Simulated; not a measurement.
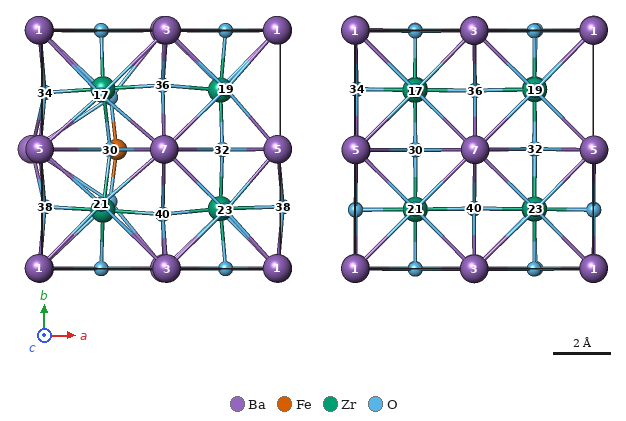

Two geometries of a defect cell of composition Ba₇FeZr₈O₂₄ (cell charge +1), drawn at one scale. One is the start of a relaxation, the other its converged end. The picture is a ball-and-stick view of the cell of the calculation, reduced to other axes (origin shifted), seen along the c axis. Lengths and directions refer to the drawn axes.

The calculation used DFT, PBEsol, PAW, plane waves. (plane-wave cutoff 420 eV; k-point mesh 1 × 1 × 1; mesh shifted by (0.25, 0.25, 0.25); collinear spin; atoms relaxed in a fixed cell; force threshold 0.03 eV/Å; at most 80 steps)

Which geometry has the lower energy?

Answer. The left one is the relaxed one. The energy falls by 4.544 eV per cell of the calculation in 18 geometry steps. The largest force component goes from 0.93 to 0.029 eV/Å. The atom that moves furthest is the Fe atom (1.56 Å along −a). By element the largest moves are Fe 1.56 Å, O 0.40 Å, Ba 0.40 Å, Zr 0.07 Å. The cell doesn't change. Some distances before and after: Ba–Fe 4.137 → 2.971 Å, Fe–O 2.966 → 1.838 Å, Fe–O 2.942 → 1.840 Å, Fe–O 2.905 → 1.836 Å. New bonds form, among them: Fe–O (2.91 → 1.84 Å), Fe–O (2.93 → 1.84 Å), Fe–O (2.94 → 1.84 Å), Fe–O (2.97 → 1.84 Å). Among the angles between lasting bonds that change: Zr–O–Zr 179.1° → 158.8°, Zr–O–Zr 177.6° → 158.3°, Ba–O–Ba 179.7° → 162.4°.

Limits of the set-up: the periodic images lie only 8.4 Å apart, so the values are limited by the cell's size; the cell is charged, on a uniform background, and energies carry no finite-size correction.

The PBEsol relaxation behind this (40 atoms in its input) needed 18 s on one NVIDIA GB200 GPU, with 8 threads of Arm Neoverse V2. Launch command: `dft run in.yaml --threads 8 --pin off --max-ram 118750MiB --runs-dir r --events-out ev --progress --plain --backend cuda --devices 0, --max-vram 170GiB`. The host was shared, and the program was a development build.
